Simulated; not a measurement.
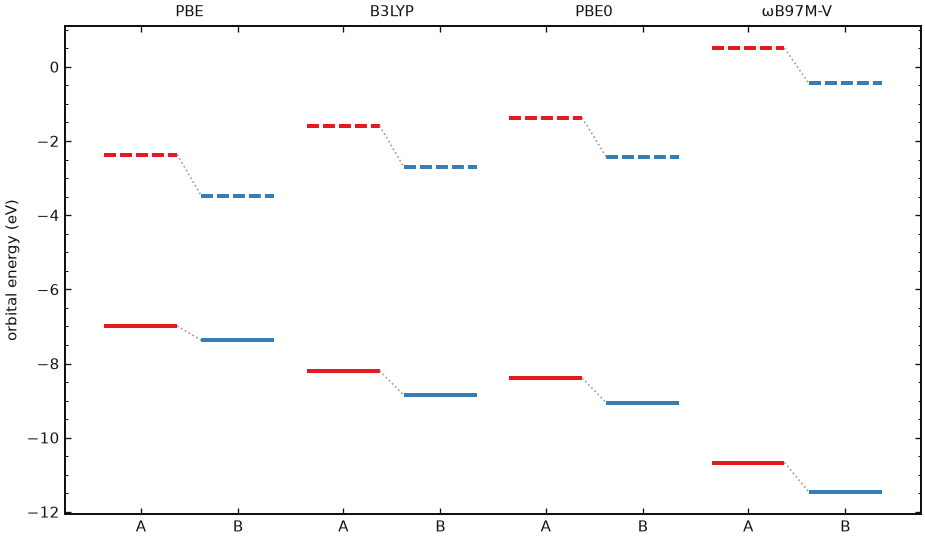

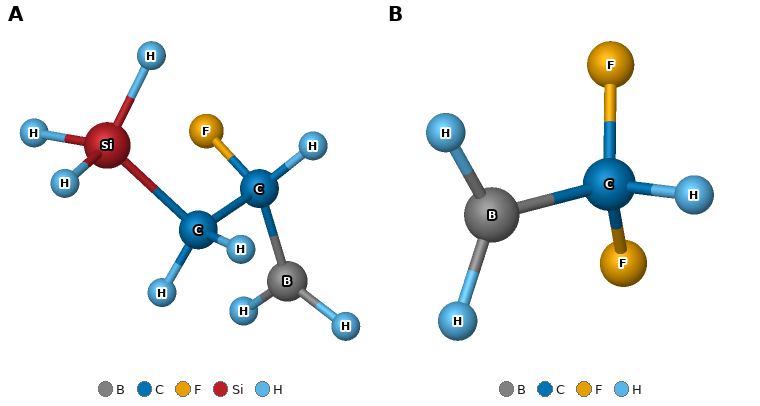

One change: A, C₂H₈BFSi (SMILES B[C@@H](F)C[SiH3]), becomes B, CH₃BF₂ (SMILES BC(F)F). CH₅Si (bound through C) on C is replaced by F. HOMO (solid) and LUMO (dashed) computed in def2-TZVPP at PBE0-D4/def2-TZVP geometries, both minima by their frequencies, gas phase. Empty levels above zero depend strongly on the basis.

> What does the change do to HOMO and LUMO?

PBE: the HOMO falls by 0.39 eV, the LUMO falls by 1.12 eV, and the separation goes from 4.62 to 3.89 eV. B3LYP: the HOMO falls by 0.66 eV, the LUMO falls by 1.11 eV, and the separation goes from 6.60 to 6.16 eV. PBE0: the HOMO falls by 0.67 eV, the LUMO falls by 1.06 eV, and the separation goes from 7.02 to 6.63 eV. ωB97M-V: the HOMO falls by 0.80 eV, the LUMO falls by 0.95 eV, and the separation goes from 11.17 to 11.02 eV.

> Do the functionals agree on the effect?

They agree on the direction for both levels; the HOMO shift lies between −0.80 and −0.39 eV and the LUMO shift between −1.12 and −0.95 eV, while the separations themselves differ by up to 7.1 eV between functionals.

Known limits of this run: one conformer of each flexible molecule.
